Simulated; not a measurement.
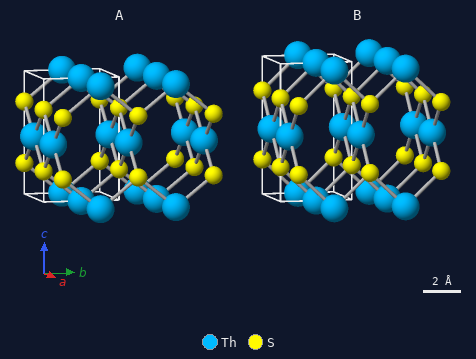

Two geometries of a crystal of ThS (built on the PtS type), drawn at one scale. One is the start of a relaxation, the other its converged end. The picture is a ball-and-stick view of the cell of the calculation, repeated 2 × 2 × 1 with one cell outlined, seen slightly off an axis.

Level of theory: DFT LDA, scalar-relativistic, plane waves, PAW. (plane-wave cutoff 420 eV; k-point mesh 8 × 8 × 6; occupations gaussian; smearing width 0.05 eV; no spin polarisation; cell relaxed at fixed volume; force threshold 0.01 eV/Å; at most 40 steps)

Which geometry has the lower energy?

Structure B is the relaxed one. Case: volume × 0.980. The energy falls by 6.7 meV per atom in 4 accepted moves (5 points after the start). All forces vanish by symmetry, so only the cell relaxes. Pressure: 1.63 GPa at the start and −0.76 GPa at the end. At 1 point the geometry stayed and the basis and grid were re-selected for the new cell (energy shift of 1.0 meV per atom at most each time). No atom moves by more than 0.005 Å relative to the cell. The drawn cell changes at constant volume: a = b 4.214 → 3.982 Å (−5.5 %), c 6.702 → 7.504 Å (+12.0 %). Near-neighbour distances that change, for instance: S–Th 2.692 → 2.736 Å. Among the angles between lasting bonds that change: S–Th–S 77.0° → 86.6°, Th–S–Th 103.0° → 93.4°, S–Th–S 103.0° → 93.4°. The space group stays P4_2/mmc (No. 131).

Timing: the LDA fixed-volume relaxation behind this (4 atoms in its input) needed 36 s on 4 threads of Arm Neoverse N1, with a peak memory of 0.5 GiB. The command was `dft run input.yaml --threads 4 --pin off --max-ram 4096MiB --backend cpu --events-out ev --progress --plain --runs-dir out`. The host was shared, so the time is rough. The program was a development build.
